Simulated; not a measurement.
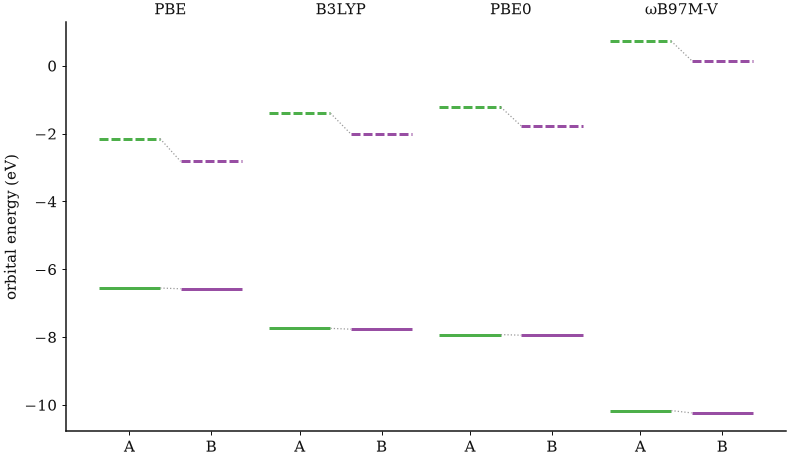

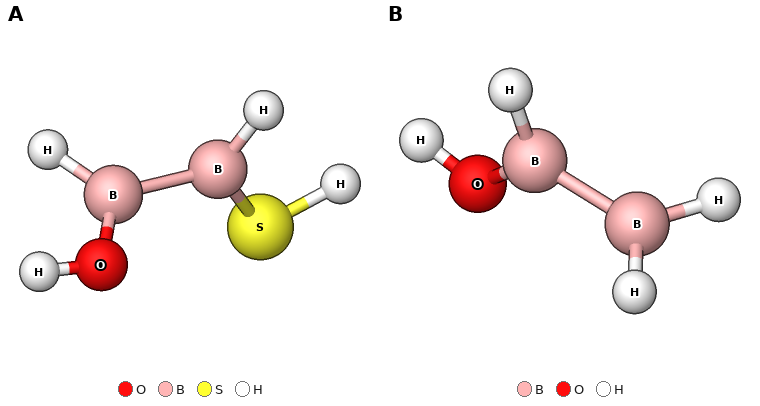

One change: A, B₂H₄SO (SMILES OBBS), becomes B, B₂H₄O (SMILES BBO). SH on B is replaced by H. HOMO (solid) and LUMO (dashed) computed in def2-TZVPP at PBE0-D4/def2-TZVP geometries, both minima by their frequencies, gas phase. Empty levels above zero depend strongly on the basis.

Q: What does the change do to HOMO and LUMO?

A: PBE: the HOMO falls by 0.02 eV, the LUMO falls by 0.67 eV, and the separation goes from 4.40 to 3.76 eV. B3LYP: the HOMO falls by 0.02 eV, the LUMO falls by 0.61 eV, and the separation goes from 6.34 to 5.76 eV. PBE0: the HOMO falls by 0.02 eV, the LUMO falls by 0.56 eV, and the separation goes from 6.71 to 6.17 eV. ωB97M-V: the HOMO falls by 0.07 eV, the LUMO falls by 0.58 eV, and the separation goes from 10.90 to 10.39 eV.

Q: Do the functionals agree on the effect?

A: They agree on the direction for both levels; the HOMO shift lies between −0.07 and −0.02 eV and the LUMO shift between −0.67 and −0.56 eV, while the separations themselves differ by up to 6.6 eV between functionals.

Known limits of this run: one conformer of each flexible molecule.
